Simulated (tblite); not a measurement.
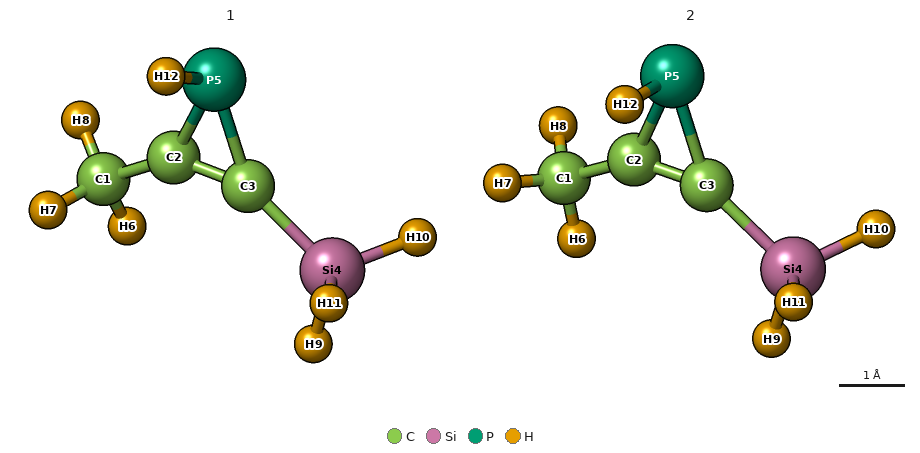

Two geometries of C3H7PSi, drawn at one scale. One is the start of a relaxation, the other its converged end. The picture is a ball-and-stick view, seen from a free direction.

Level of theory: tblite, GFN2-xTB geometry optimisation, gas phase. 

Question: Which of the two is the end point?

Answer: Structure 2 is the relaxed one. The largest move after the best rigid fit is that of H12, 0.47 Å. Largest moves by element: H 0.47 Å, P 0.08 Å, C 0.06 Å, Si 0.02 Å. Some distances before and after: C2–C3 1.359 → 1.311 Å, C1–C2 1.505 → 1.467 Å, P5–H12 1.458 → 1.421 Å, C3–P5 1.848 → 1.872 Å. Among the angles between lasting bonds that change: C3–P5–H12 118.9° → 97.8°, C2–P5–H12 115.5° → 97.3°, C1–C2–P5 146.5° → 141.7°. After 83 geometry steps the energy has fallen by 11.2 kcal/mol.
